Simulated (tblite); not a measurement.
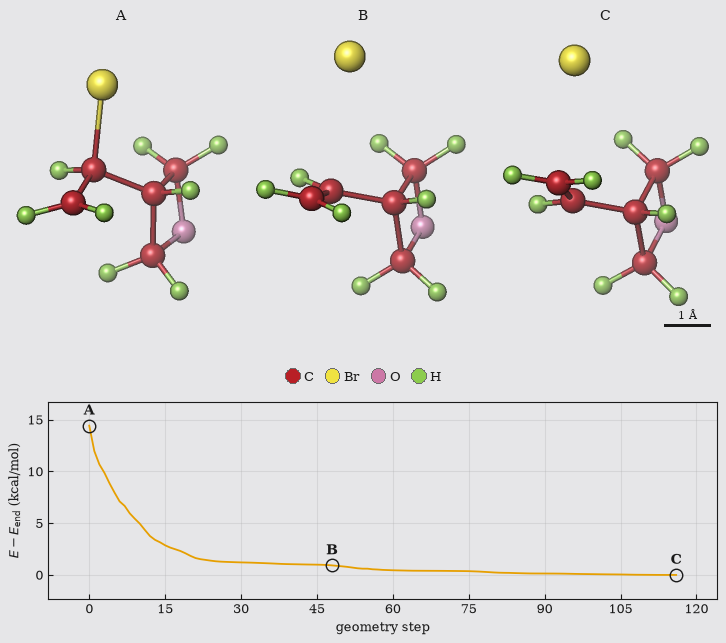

Frames of a relaxation of C$_{5}$H$_{8}$BrO (multiplicity 2), marked on the history of the run. A ball-and-stick model, seen from a free direction.

All numbers below come from GFN2-xTB geometry optimisation, gas phase in tblite 0.8.0. 

> What happens along the run?

The atom that moves furthest after the best rigid fit is an H atom (0.91 Å). By element the largest moves are H 0.91 Å, C 0.69 Å, Br 0.63 Å, O 0.28 Å. Some distances before and after: Br–C 1.966 → 3.189 Å, Br–C 2.851 → 3.806 Å, C–C 1.494 → 1.341 Å, C–C 1.509 → 1.475 Å. Bonds break, among them: Br–C (1.97 → 3.19 Å). Among the angles between lasting bonds that change: C–C–C 110.8° → 123.8°, C–C–H 111.1° → 120.1°, C–C–H 113.0° → 116.0°. After 116 geometry steps the energy has fallen by 14.4 kcal/mol. From step 0 to 48: the Br atom moves most (0.64 Å), energy −13.5 kcal/mol. From step 48 to 116: an H atom moves most (0.74 Å), energy −0.92 kcal/mol.

```tsv
step	E − E(0), kcal/mol
0	0.00
1	-2.46
2	-3.74
3	-4.56
4	-5.57
5	-6.47
6	-7.32
7	-7.76
8	-8.47
9	-8.99
10	-9.48
16	-11.78
21	-12.79
27	-13.16
32	-13.24
38	-13.36
43	-13.42
49	-13.55
55	-13.82
60	-13.97
66	-14.02
71	-14.04
77	-14.10
83	-14.23
88	-14.28
94	-14.31
99	-14.35
105	-14.38
110	-14.41
116	-14.43
```

The GFN2-xTB geometry optimisation behind this (15 atoms in its input) needed 0.7 s (wall time) on one thread of Arm Neoverse V2, with a peak memory of 0.18 GiB. The host was shared, so the time is rough.
